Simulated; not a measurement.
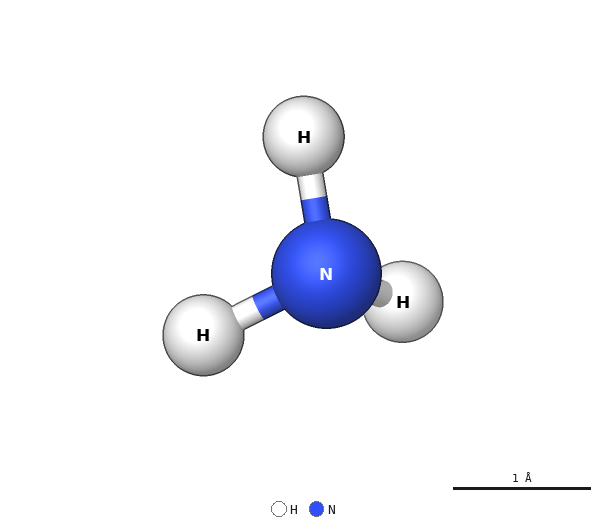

The picture shows a molecular structure as a ball-and-stick model. Every bond is drawn as one stick, whatever its order.

Describe the molecule.

It has 4 atoms: 1 nitrogen and 3 hydrogen (NH₃). The point group is C3v. Coordination: 1 N trigonal pyramidal.

More results for the same structure follow; atom numbers are the same in all pictures, views and colours differ. The computed structure is the end point of a PBE0-D4/def2-TZVP optimisation.

## Electronic properties

Level of theory: CCSD(T)/CBS estimate, frozen core: CCSD(T) correlation extrapolated from def2-TZVPP and def2-QZVPP.

**Give the T1 diagnostic at this level.**

0.006.

## Vibrations

Harmonic vibrations computed with RKS PBE0-D4/def2-TZVP at a stationary point of the same level.

**List the wavenumbers.**

6 modes: 1031, 1669, 1670, 3502, 3631, 3632 cm⁻¹.

## Thermal motion

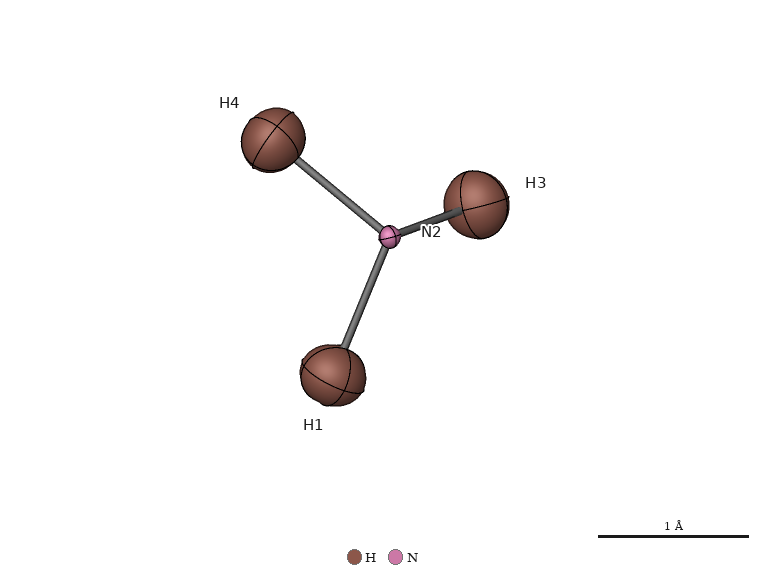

Displacement ellipsoids at the 50 % level, enlarged 2 times, from the internal vibrations of the free molecule (harmonic, no overall translation or rotation; no half-axis is drawn under 0.075 Å). Vibrations computed with RKS PBE0-D4/def2-TZVP. Temperature: 298 K.

**Which atom moves most?**

H1, H3, H4, with U_eq = 0.0051 Å².

List U_eq and the three principal root-mean-square amplitudes for each kind of atom.

```csv
atom,U_eq (Å²),rms amplitudes (Å)
"H1, H3, H4",0.0051,"0.066, 0.074, 0.074"
N2,0.00011,"0.008, 0.008, 0.014"
```

Wall times with 4 atoms in the input, where recorded: PBE0-D4/def2-TZVP relaxation, 6 s; PBE0-D4/def2-TZVP vibrational analysis, 13 s. They ran on 4 threads of AMD EPYC. Launch command: `dft run in.yaml --threads 4 --pin off --events-out ev --progress --plain --max-ram 9574MiB`. The times give a sense of scale, and aren't a controlled comparison. The hosts were shared, and the program was a development build.
